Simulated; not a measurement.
# Calculations on Si2H5OF3

### Relaxation

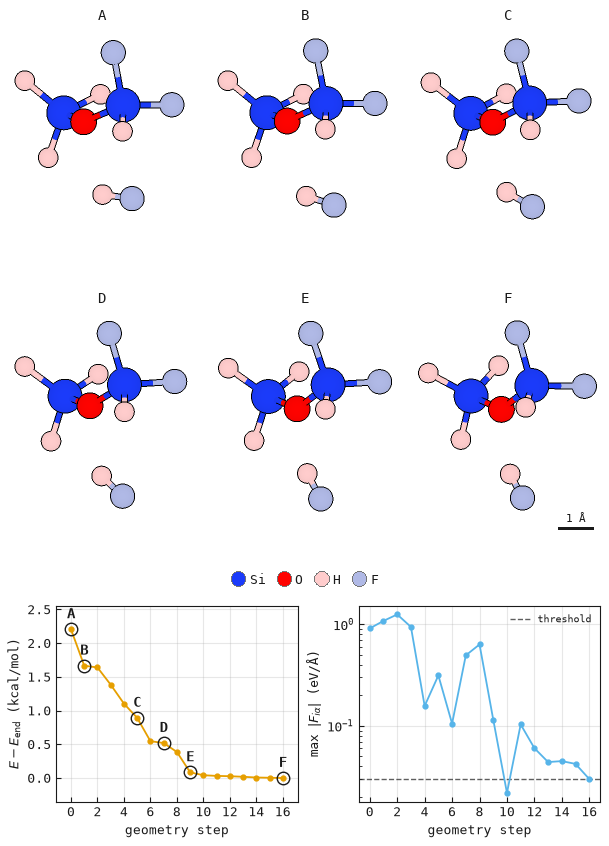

Frames of a relaxation of Si$_{2}$H$_{5}$OF$_{3}$, marked on the history of the run. Style: ball-and-stick. Shown from a free direction.

The run was meant to prepare an end point of a later path (reaction) calculation, from a guessed geometry; whether the relaxed structure still is that end point isn't judged here.

These are results of RHF/def2-SVP, not measurements. (no spin polarisation; force threshold 0.03 eV/Å; at most 50 steps)

Question: Describe the path.

Answer: The atom that moves furthest after the best rigid fit is an F atom (0.67 Å). By element the largest moves are F 0.67 Å, H 0.47 Å, O 0.40 Å, Si 0.12 Å. Some distances before and after: O–Si 1.650 → 1.627 Å, O–Si 1.665 → 1.679 Å, H–Si 1.478 → 1.474 Å. Bond angles that change, for instance: H–Si–F 112.9° → 110.7°, Si–O–Si 143.2° → 141.0°. Among other motions, groups turn about O–Si by about 45°, O–Si by about 25°. After 16 geometry steps the energy has fallen by 2.21 kcal/mol. The largest force component goes from 0.91 to 0.03 eV/Å. The forces were under the threshold at step 10 (counted from 0), but the run went on from there. From step 0 to 1: an F atom moves most (0.19 Å), energy −0.54 kcal/mol. From step 1 to 5: an F atom moves most (0.16 Å), energy −0.77 kcal/mol. From step 5 to 7: an F atom moves most (0.23 Å), energy −0.37 kcal/mol. From step 7 to 9: an H atom moves most (0.17 Å), energy −0.43 kcal/mol. From step 9 to 16: an H atom moves most (0.22 Å), energy −0.08 kcal/mol.

Limits of the set-up: the start holds two separate molecules, 2.2 Å apart at their closest, whose relative position is a soft coordinate and is computed without a dispersion correction; Hartree-Fock leaves out electron correlation.

### Relaxation

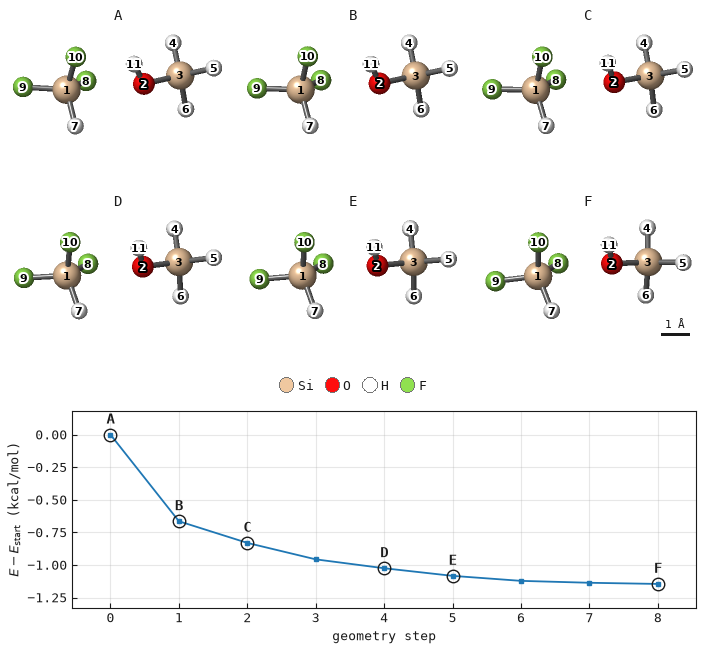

Frames of a relaxation of Si2H5OF3, marked on the history of the run. The picture is a ball-and-stick view, seen from a free direction.

The run was meant to prepare an end point of a later path (reaction) calculation, from a guessed geometry; whether the relaxed structure still is that end point isn't judged here.

Theory: RHF/def2-SVP. Set-up: no spin polarisation; force threshold 0.03 eV/Å; at most 50 steps.

What happens along the run?

The energy falls by 1.15 kcal/mol in 8 geometry steps. The largest force component goes from 1.1 to 0.029 eV/Å. H6 moves most after the best rigid fit: 0.37 Å. Largest moves by element: H 0.37 Å, F 0.34 Å, O 0.24 Å, Si 0.08 Å. Near-neighbour distances that change, for instance: O2–H11 0.968 → 0.946 Å, O2–Si3 1.658 → 1.667 Å. From step 0 to 1: F10 moves most (0.11 Å), energy −0.66 kcal/mol. From step 1 to 2: H11 moves most (0.11 Å), energy −0.17 kcal/mol. From step 2 to 4: H6 moves most (0.13 Å), energy −0.19 kcal/mol. From step 4 to 5: H6 moves most (0.07 Å), energy −0.06 kcal/mol. From step 5 to 8: H5 moves most (0.12 Å), energy −0.06 kcal/mol.

```json
{"step": "0", "E − E(0), kcal/mol": "0.00", "largest force component, eV/Å": "1.1277"}
{"step": "1", "E − E(0), kcal/mol": "-0.66", "largest force component, eV/Å": "0.3029"}
{"step": "2", "E − E(0), kcal/mol": "-0.83", "largest force component, eV/Å": "0.1864"}
{"step": "3", "E − E(0), kcal/mol": "-0.96", "largest force component, eV/Å": "0.1641"}
{"step": "4", "E − E(0), kcal/mol": "-1.03", "largest force component, eV/Å": "0.1437"}
{"step": "5", "E − E(0), kcal/mol": "-1.08", "largest force component, eV/Å": "0.1135"}
{"step": "6", "E − E(0), kcal/mol": "-1.12", "largest force component, eV/Å": "0.0563"}
{"step": "7", "E − E(0), kcal/mol": "-1.14", "largest force component, eV/Å": "0.0469"}
{"step": "8", "E − E(0), kcal/mol": "-1.15", "largest force component, eV/Å": "0.0291"}
```

Limits of the set-up: Hartree-Fock leaves out electron correlation.

### Path

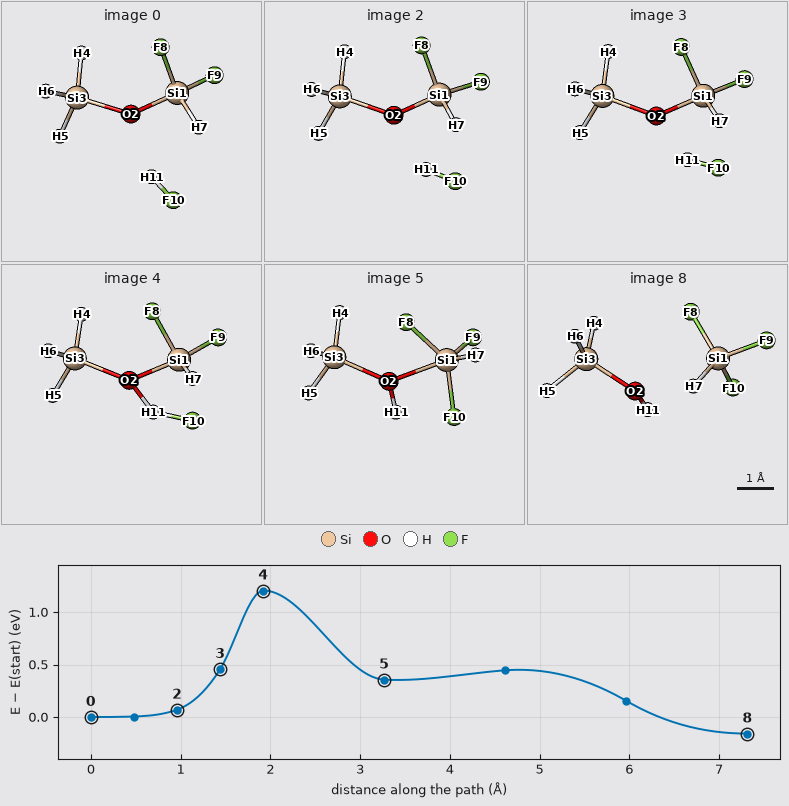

A search for the minimum-energy path of Si$_{2}$H$_{5}$OF$_{3}$ by the nudged elastic band. Images are numbered from 0 (start) to 8 (end). Style: ball-and-stick. Shown at a tilt.

Method: RHF/def2-SVP. Run with 7 movable images; climbing image; force threshold 0.05 eV/Å; iteration limit 60; starting path through a guess of the saddle point.

Q: Describe the mechanism and the energy profile.

A: The highest point, image 4, lies 1.21 eV above the start and 1.36 eV above the end; the end is at −0.16 eV relative to the start. The profile has 2 maxima (images 4, 6) with a dip at image 5 (+0.36 eV), so the process runs in steps. The path has more than one stage, and so few images may leave a stage unresolved. Breaking: F10–H11 (0.91 → 1.19 at the top → 2.57 Å), Si1–O2 (1.63 → 1.75 at the top → 2.79 Å). Forming: O2–H11 (1.93 → 1.14 at the top → 0.95 Å), Si1–F10 (3.32 → 1.91 at the top → 1.59 Å). The band converged in 36 iterations. The largest component of the band force went from 39 to 0.048 eV/Å. The climbing image converged on the top of the path. Its vibrational analysis gives one imaginary mode (1352i cm⁻¹), as a transition state must have.

Limits of the set-up: Hartree-Fock leaves out electron correlation.

Run times: 4 timed runs behind this took 15 s to 5.4 min of wall time each, on 2 threads of Arm Neoverse V2. Launch command: `dft run input.yaml --threads 2 --pin off --max-ram 3072MiB --backend cpu --events-out ev --progress --plain --runs-dir out`. The hosts were shared, so the times are rough. The program was a development build.
